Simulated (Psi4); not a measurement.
Molecular dynamics, with input and output: AlNH3S (part 1 of 2)

The run: molecular dynamics of AlNH3S, multiplicity 2, SMILES [NH2][Al][SH]. Method and program: SVWN-RPA/pcseg-1, UKS (Psi4 1.11).

The geometry comes from this level: PBE0-D4/def2-TZVP (4 decimals).

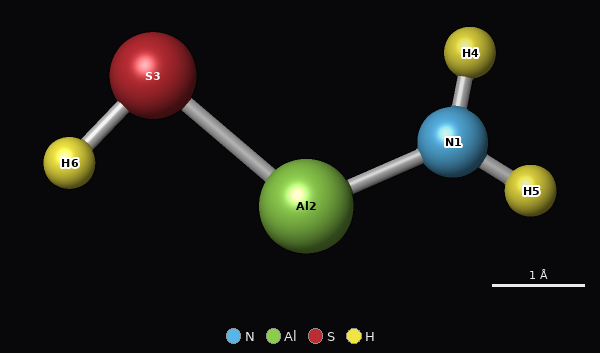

**Figure 1.** The input geometry (ball-and-stick view, seen on its broad side; atoms are numbered from 1 in the order of the input). Sticks mark near contacts.

### Input file (run.py)
```python
import numpy as np
from ase.calculators.psi4 import Psi4
from ase.io import read
from ase import units
from ase.md.velocitydistribution import MaxwellBoltzmannDistribution, Stationary
from ase.md.verlet import VelocityVerlet

atoms = read('alh3ns.sdf')
calc = Psi4(atoms=atoms, method='svwn', basis='pcseg-1', memory='1600MB', num_threads=1, charge=0, multiplicity=2, label='calc', reference='uks')
atoms.calc = calc

MaxwellBoltzmannDistribution(atoms, temperature_K=300.0, rng=np.random.default_rng(430))
Stationary(atoms)
dyn = VelocityVerlet(atoms, 0.5 * units.fs)
def show():
    ep, ek = atoms.get_potential_energy(), atoms.get_kinetic_energy()
    print(f'step {dyn.nsteps:3d}  Epot {ep:14.6f}  Ekin {ek:9.6f}  Etot {ep + ek:14.6f} eV  T {atoms.get_temperature():7.1f} K')
dyn.attach(show)
dyn.run(40)
```

### File alh3ns.sdf
```

     RDKit          3D

  6  5  0  0  0  0  0  0  0  0999 V2000
   -0.9095    0.1967   -0.9771 N   0  0  0  0  0  0  0  0  0  0  0  0
    0.1429   -0.7938    0.0454 Al  0  0  0  0  0  2  0  0  0  0  0  0
    1.3721    0.3082    1.5118 S   0  0  0  0  0  0  0  0  0  0  0  0
   -0.9807    1.2019   -0.9333 H   0  0  0  0  0  0  0  0  0  0  0  0
   -1.5233   -0.1684   -1.6867 H   0  0  0  0  0  0  0  0  0  0  0  0
    1.9407   -0.8086    1.9937 H   0  0  0  0  0  0  0  0  0  0  0  0
  2  1  1  0
  3  2  1  0
  4  1  1  0
  5  1  1  0
  6  3  1  0
M  RAD  1   2   2
M  END
$$$$
```

Run on 1 thread of Intel Xeon @ 2.50GHz (Skylake/Cascade Lake), 176 GiB of memory available, shared host.

Launched with:
```bash
python run.py
```

### What the program printed
```
gradient() will perform analytic gradient computation.

   => Loading Basis Set <=

    Name: PCSEG-1
    Role: ORBITAL
    Keyword: BASIS

         ---------------------------------------------------------
                                   SCF
                              UKS Reference
                        1 Threads,   1525 MiB Core
         ---------------------------------------------------------

  ==> Geometry <==

    Molecular point group: c1
    Full point group: C1

    Geometry (in Angstrom), charge = 0, multiplicity = 2:

       Center              X                  Y                   Z               Mass
    ------------   -----------------  -----------------  -----------------  -----------------
         N           -1.282592226675     0.374357677940    -1.427411289532    14.003074004430
         AL          -0.303990843273    -0.766860436993    -0.439546417837    26.981538530000
         S            0.864572156125     0.455361523389     1.058010739749    31.972071174400
         H           -1.547200968931     1.281952393114    -1.079143268190     1.007825032230
         H           -1.558282677345     0.210792591521    -2.411378384838     1.007825032230
         H            1.637185136572    -0.609590572713     1.526877091139     1.007825032230

  Running in c1 symmetry.

  Rotational constants: A =      0.68356  B =      0.12206  C =      0.10399 [cm^-1]
  Rotational constants: A =  20492.61624  B =   3659.26040  C =   3117.51601 [MHz]
  Nuclear repulsion =  120.771257660446906

  Charge       = 0
  Multiplicity = 2
  Electrons    = 39
  Nalpha       = 20
  Nbeta        = 19

  ==> Algorithm <==

  SCF Algorithm Type is DF.
  DIIS enabled.
  MOM disabled.
  Fractional occupation disabled.
  Guess Type is SAD.
  Energy threshold   = 1.00e-08
  Density threshold  = 1.00e-08
  Integral threshold = 1.00e-12

  ==> Primary Basis <==

  Basis Set: PCSEG-1
    Blend: PCSEG-1
    Number of shells: 31
    Number of basis functions: 65
    Number of Cartesian functions: 68
    Spherical Harmonics?: true
    Max angular momentum: 2

  ==> DFT Potential <==

   => LibXC <=

    Version 7.1.2

   => Composite Functional: SVWN <=

    Slater exchange
    Vosko, Wilk & Nusair (VWN5_RPA)

    Deriv               =              1
    GGA                 =          FALSE
    Meta                =          FALSE

    Exchange Hybrid     =          FALSE
    MP2 Hybrid          =          FALSE

   => Exchange Functionals <=

    1.0000         XC_LDA_X

   => Correlation Functionals <=

    1.0000   XC_LDA_C_VWN_RPA

   => LibXC Density Thresholds  <==

    XC_LDA_C_VWN_RPA:  1.00E-15
    XC_LDA_X:  1.00E-15

   => Molecular Quadrature <=

    Radial Scheme          =       TREUTLER
    Pruning Scheme         =           NONE
    Nuclear Scheme         =       TREUTLER

    Blocking Scheme        =         OCTREE
    BS radius alpha        =              1
    Pruning alpha          =              1
    Radial Points          =             75
    Spherical Points       =            302
    Total Points           =         131111
    Total Blocks           =           1031
    Max Points             =            255
    Max Functions          =             64
    Weights Tolerance      =       1.00E-15

   => Loading Basis Set <=

    Name: (PCSEG-1 AUX)
    Role: JKFIT
    Keyword: DF_BASIS_SCF

  ==> Integral Setup <==

  DFHelper Memory: AOs need 0.014 GiB; user supplied 1.070 GiB.
  SCF_SUBTYPE=INCORE selected. In-core MEM_DF algorithm will be used.
  Using in-core AOs.

  ==> MemDFJK: Density-Fitted J/K Matrices <==

    J tasked:                   Yes
    K tasked:                    No
    wK tasked:                   No
    Memory [MiB]:              1095
    Algorithm:                 Core
    Schwarz Cutoff:           1E-12
    Mask sparsity (%):       2.6509
    Fitting Condition:        1E-10

   => Auxiliary Basis Set <=

  Basis Set: (PCSEG-1 AUX)
    Blend: DEF2-UNIVERSAL-JKFIT
    Number of shells: 119
    Number of basis functions: 387
    Number of Cartesian functions: 463
    Spherical Harmonics?: true
    Max angular momentum: 4

  Cached 100.0% of DFT collocation blocks in 0.048 [GiB].

  Minimum eigenvalue in the overlap matrix is 2.9622434326E-02.
  Reciprocal condition number of the overlap matrix is 6.4203726846E-03.
    Using symmetric orthogonalization.

  ==> Pre-Iterations <==

  SCF Guess: Superposition of Atomic Densities via on-the-fly atomic UHF (no occupation information).

   -------------------------
    Irrep   Nso     Nmo
   -------------------------
     A         65      65
   -------------------------
    Total      65      65
   -------------------------

  ==> Iterations <==

                           Total Energy        Delta E     RMS |[F,P]|

   @DF-UKS iter SAD:  -694.61572479112158   -6.94616e+02   0.00000e+00
   @DF-UKS iter   1:  -694.54760935490481    6.81154e-02   1.62196e-02 ADIIS/DIIS
   @DF-UKS iter   2:  -692.04792991934823    2.49968e+00   2.93730e-02 ADIIS/DIIS
   @DF-UKS iter   3:  -695.02651680029805   -2.97859e+00   3.74994e-03 ADIIS/DIIS
   @DF-UKS iter   4:  -695.05196647720288   -2.54497e-02   3.23709e-03 ADIIS/DIIS
   @DF-UKS iter   5:  -695.07968482077729   -2.77183e-02   1.05031e-03 ADIIS/DIIS
   @DF-UKS iter   6:  -695.08319627863989   -3.51146e-03   2.63203e-04 ADIIS/DIIS
   @DF-UKS iter   7:  -695.08342583358240   -2.29555e-04   4.57982e-05 DIIS
   @DF-UKS iter   8:  -695.08343211511215   -6.28153e-06   1.77919e-05 DIIS
   @DF-UKS iter   9:  -695.08343314675176   -1.03164e-06   2.59648e-06 DIIS
   @DF-UKS iter  10:  -695.08343317003073   -2.32790e-08   6.95769e-07 DIIS
   @DF-UKS iter  11:  -695.08343317180720   -1.77647e-09   1.40094e-07 DIIS
   @DF-UKS iter  12:  -695.08343317188178   -7.45786e-11   4.07418e-08 DIIS
   @DF-UKS iter  13:  -695.08343317188712   -5.34328e-12   2.02329e-08 DIIS
   @DF-UKS iter  14:  -695.08343317188826   -1.13687e-12   6.14275e-09 DIIS
  Energy and wave function converged.

  ==> Post-Iterations <==

   Electrons on quadrature grid:
      Nalpha   =   19.9999959822 ; deviation = -4.018e-06
      Nbeta    =   18.9999959885 ; deviation = -4.011e-06
      Ntotal   =   38.9999919707 ; deviation = -8.029e-06

   @Spin Contamination Metric:   1.587086468E-03
   @S^2 Expected:                7.500000000E-01
   @S^2 Observed:                7.515870865E-01
   @S   Expected:                5.000000000E-01
   @S   Observed:                5.000000000E-01

    Orbital Energies [Eh]
    ---------------------

    Alpha Occupied:

       1A    -87.693977     2A    -55.129502     3A    -13.848137
       4A     -7.639191     5A     -5.698323     6A     -5.694645
       7A     -5.689189     8A     -3.939529     9A     -2.573650
      10A     -2.571287    11A     -2.568591    12A     -0.764948
      13A     -0.660420    14A     -0.456301    15A     -0.414767
      16A     -0.368349    17A     -0.312283    18A     -0.261335
      19A     -0.236406    20A     -0.201480

    Alpha Virtual:

      21A     -0.082099    22A     -0.040411    23A     -0.030687
      24A     -0.003396    25A      0.052768    26A      0.070647
      27A      0.092553    28A      0.102721    29A      0.132980
      30A      0.187597    31A      0.207181    32A      0.252480
      33A      0.278251    34A      0.398127    35A      0.405279
      36A      0.440947    37A      0.476936    38A      0.486257
      39A      0.505345    40A      0.538077    41A      0.577990
      42A      0.600344    43A      0.652108    44A      0.671122
      45A      0.676232    46A      0.720383    47A      0.783803
      48A      0.860886    49A      0.903145    50A      0.997208
      51A      1.064146    52A      1.397330    53A      1.701910
      54A      1.806036    55A      1.818662    56A      1.896825
      57A      1.937974    58A      2.179911    59A      2.190883
      60A      2.337448    61A      2.374107    62A      2.476811
      63A      2.685231    64A      3.123661    65A      3.190252

    Beta Occupied:

       1A    -87.693112     2A    -55.126777     3A    -13.846777
       4A     -7.638251     5A     -5.697587     6A     -5.692553
       7A     -5.688535     8A     -3.936050     9A     -2.570000
      10A     -2.566817    11A     -2.564579    12A     -0.762935
      13A     -0.656604    14A     -0.454587    15A     -0.408308
      16A     -0.364987    17A     -0.303027    18A     -0.257775
      19A     -0.234095

    Beta Virtual:

      20A     -0.158574    21A     -0.061844    22A     -0.037949
      23A     -0.017400    24A      0.008087    25A      0.059042
      26A      0.076379    27A      0.109807    28A      0.113159
      29A      0.143895    30A      0.201775    31A      0.214738
      32A      0.258867    33A      0.281267    34A      0.407861
      35A      0.418407    36A      0.462258    37A      0.487971
      38A      0.498976    39A      0.509499    40A      0.554006
      41A      0.581026    42A      0.606581    43A      0.658009
      44A      0.681197    45A      0.682999    46A      0.731991
      47A      0.798710    48A      0.864423    49A      0.911971
      50A      1.008802    51A      1.066716    52A      1.398311
      53A      1.705000    54A      1.806363    55A      1.819514
      56A      1.898468    57A      1.940119    58A      2.183240
      59A      2.194086    60A      2.339203    61A      2.375205
      62A      2.478496    63A      2.687912    64A      3.125184
      65A      3.192917

    Final Occupation by Irrep:
              A
    DOCC [    19 ]
    SOCC [     1 ]
    NA   [    20 ]
    NB   [    19 ]

  @DF-UKS Final Energy:  -695.08343317188826

   => Energetics <=

    Nuclear Repulsion Energy =            120.7712576604469064
    One-Electron Energy =               -1204.1781357812037641
    Two-Electron Energy =                 438.5401187705383563
    DFT Exchange-Correlation Energy =     -50.2166738216697652
    Empirical Dispersion Energy =           0.0000000000000000
    VV10 Nonlocal Energy =                  0.0000000000000000
    Total Energy =                       -695.0834331718882595

  UHF NO Occupations:
  HONO-2 :   18  A 1.9998005
  HONO-1 :   19  A 1.9994983
  HONO-0 :   20  A 1.0000000
  LUNO+0 :   21  A 0.0005017
  LUNO+1 :   22  A 0.0001995
  LUNO+2 :   23  A 0.0000716
  LUNO+3 :   24  A 0.0000071

Computation Completed

Properties will be evaluated at   0.000000,   0.000000,   0.000000 [a0]

Properties computed using the SCF density matrix

 Multipole Moments:

 ------------------------------------------------------------------------------------
     Multipole            Electronic (a.u.)      Nuclear  (a.u.)        Total (a.u.)
 ------------------------------------------------------------------------------------

 L = 1.  Multiply by 2.5417464519 to convert [e a0] to [Debye]
 Dipole X            :          0.7612578           -1.0680176           -0.3067598
 Dipole Y            :         -1.9962969            1.5500608           -0.4462361
 Dipole Z            :          0.8790679           -1.4011472           -0.5220794
 Magnitude           :                                                    0.7521935

 ------------------------------------------------------------------------------------

	total time  =          5 seconds =       0.08 minutes

         ------------------------------------------------------------
                                   SCF GRAD
         ------------------------------------------------------------

  ==> Geometry <==

    Molecular point group: c1
    Full point group: C1

    Geometry (in Angstrom), charge = 0, multiplicity = 2:

       Center              X                  Y                   Z               Mass
    ------------   -----------------  -----------------  -----------------  -----------------
         N           -1.282592226675     0.374357677940    -1.427411289532    14.003074004430
         AL          -0.303990843273    -0.766860436993    -0.439546417837    26.981538530000
         S            0.864572156125     0.455361523389     1.058010739749    31.972071174400
         H           -1.547200968931     1.281952393114    -1.079143268190     1.007825032230
         H           -1.558282677345     0.210792591521    -2.411378384838     1.007825032230
         H            1.637185136572    -0.609590572713     1.526877091139     1.007825032230

  Nuclear repulsion =  120.771257660446906

  ==> Basis Set <==

  Basis Set: PCSEG-1
    Blend: PCSEG-1
    Number of shells: 31
    Number of basis functions: 65
    Number of Cartesian functions: 68
    Spherical Harmonics?: true
    Max angular momentum: 2

  ==> DFJKGrad: Density-Fitted SCF Gradients <==

    Gradient:                    1
    J tasked:                  Yes
    K tasked:                   No
    wK tasked:                  No
    Integrals threads:           1
    Memory [MiB]:             1144
    Schwarz Cutoff:          1E-12
    Fitting Condition:       1E-10

   => Auxiliary Basis Set <=

  Basis Set: (PCSEG-1 AUX)
    Blend: DEF2-UNIVERSAL-JKFIT
    Number of shells: 119
    Number of basis functions: 387
    Number of Cartesian functions: 463
    Spherical Harmonics?: true
    Max angular momentum: 4

  ==> DFT Potential <==

   => LibXC <=

    Version 7.1.2

   => Composite Functional: SVWN <=

    Slater exchange
    Vosko, Wilk & Nusair (VWN5_RPA)

    Deriv               =              1
    GGA                 =          FALSE
    Meta                =          FALSE

    Exchange Hybrid     =          FALSE
    MP2 Hybrid          =          FALSE

   => Exchange Functionals <=

    1.0000         XC_LDA_X

   => Correlation Functionals <=

    1.0000   XC_LDA_C_VWN_RPA

   => LibXC Density Thresholds  <==

    XC_LDA_C_VWN_RPA:  1.00E-15
    XC_LDA_X:  1.00E-15

   => Molecular Quadrature <=

    Radial Scheme          =       TREUTLER
    Pruning Scheme         =           NONE
    Nuclear Scheme         =       TREUTLER

    Blocking Scheme        =         OCTREE
    BS radius alpha        =              1
    Pruning alpha          =              1
    Radial Points          =             75
    Spherical Points       =            302
    Total Points           =         131111
    Total Blocks           =           1031
    Max Points             =            255
    Max Functions          =             64
    Weights Tolerance      =       1.00E-15

  -Total Gradient:
     Atom            X                  Y                   Z
    ------   -----------------  -----------------  -----------------
       1       -0.007989286257     0.025589820128     0.008980811692
       2       -0.003182157299    -0.015304167575    -0.000139517846
       3       -0.003824795826     0.017958559493     0.000472875652
       4        0.004612909579    -0.014741267653    -0.001390924175
       5        0.001231344020    -0.003336813081    -0.011344395484
       6        0.009042055361    -0.010349881739     0.003498708963

	total time  =          1 seconds =       0.02 minutes
```

### Trajectory as extended XYZ (Å, eV, eV/Å), 41 frames, from step=0 to step=40
```
6
Properties=species:S:1:pos:R:3:forces:R:3 step=0 energy=-18914.29084
N    -0.9095    0.1967   -0.9771    0.4230  -0.3815   0.4130
Al    0.1429   -0.7938    0.0454    0.0619  -0.0827   0.0572
S     1.3721    0.3082    1.5118   -0.2553   0.4863  -0.2182
H    -0.9807    1.2019   -0.9333   -0.0384   0.7430   0.0478
H    -1.5233   -0.1684   -1.6867   -0.4324  -0.2923  -0.5043
H     1.9407   -0.8086    1.9937    0.2442  -0.4766   0.2073
6
Properties=species:S:1:pos:R:3:forces:R:3 step=1 energy=-18914.29346
N    -0.9042    0.1959   -0.9733   -0.0874  -0.3734  -0.1491
Al    0.1413   -0.7950    0.0432    0.1869  -0.1538   0.1740
S     1.3711    0.3092    1.5124   -0.3327   0.5723  -0.2855
H    -0.9863    1.2027   -0.9252   -0.0167   0.6316   0.0655
H    -1.5177   -0.1646   -1.7048   -0.0473  -0.0959  -0.0568
H     1.9436   -0.8015    1.9909    0.2997  -0.5842   0.2541
6
Properties=species:S:1:pos:R:3:forces:R:3 step=2 energy=-18914.28717
N    -0.8989    0.1950   -0.9696   -0.5759  -0.2665  -0.6955
Al    0.1396   -0.7962    0.0410    0.3145  -0.2297   0.2933
S     1.3700    0.3103    1.5130   -0.3894   0.6186  -0.3341
H    -0.9919    1.2051   -0.9169    0.0113   0.4438   0.0755
H    -1.5122   -0.1610   -1.7230    0.3064   0.0821   0.3794
H     1.9472   -0.7959    1.9886    0.3353  -0.6514   0.2830
6
Properties=species:S:1:pos:R:3:forces:R:3 step=3 energy=-18914.27314
N    -0.8937    0.1941   -0.9660   -1.0087  -0.0716  -1.1816
Al    0.1380   -0.7975    0.0388    0.4430  -0.3083   0.4136
S     1.3689    0.3114    1.5136   -0.4212   0.6189  -0.3615
H    -0.9976    1.2085   -0.9084    0.0460   0.2066   0.0790
H    -1.5060   -0.1572   -1.7404    0.5962   0.2235   0.7601
H     1.9516   -0.7918    1.9871    0.3468  -0.6718   0.2915
6
Properties=species:S:1:pos:R:3:forces:R:3 step=4 energy=-18914.25494
N    -0.8887    0.1931   -0.9625   -1.3670   0.1858  -1.5808
Al    0.1364   -0.7988    0.0367    0.5706  -0.3875   0.5333
S     1.3678    0.3125    1.5141   -0.4265   0.5712  -0.3671
H    -1.0031    1.2124   -0.8998    0.0858  -0.0487   0.0776
H    -1.4984   -0.1528   -1.7559    0.8067   0.3205   1.0588
H     1.9568   -0.7893    1.9862    0.3323  -0.6435   0.2788
6
Properties=species:S:1:pos:R:3:forces:R:3 step=5 energy=-18914.23703
N    -0.8839    0.1922   -0.9594   -1.6418   0.4750  -1.8799
Al    0.1349   -0.8001    0.0346    0.6952  -0.4651   0.6505
S     1.3667    0.3137    1.5146   -0.4059   0.4786  -0.3524
H    -1.0084    1.2162   -0.8909    0.1278  -0.2926   0.0734
H    -1.4888   -0.1477   -1.7689    0.9339   0.3721   1.2619
H     1.9628   -0.7883    1.9860    0.2926  -0.5697   0.2466
6
Properties=species:S:1:pos:R:3:forces:R:3 step=6 energy=-18914.22329
N    -0.8794    0.1914   -0.9565   -1.8291   0.7672  -2.0725
Al    0.1335   -0.8014    0.0326    0.8148  -0.5386   0.7634
S     1.3655    0.3149    1.5151   -0.3629   0.3484  -0.3208
H    -1.0134    1.2193   -0.8819    0.1684  -0.5007   0.0684
H    -1.4770   -0.1417   -1.7788    0.9793   0.3804   1.3631
H     1.9695   -0.7888    1.9865    0.2312  -0.4578   0.1981
```

The Psi4 run behind this (6 atoms in its input) took 3.8 min (wall time) on one thread of Intel Xeon Platinum 8259CL (Skylake/Cascade Lake). The machine was shared, so the time is rough.
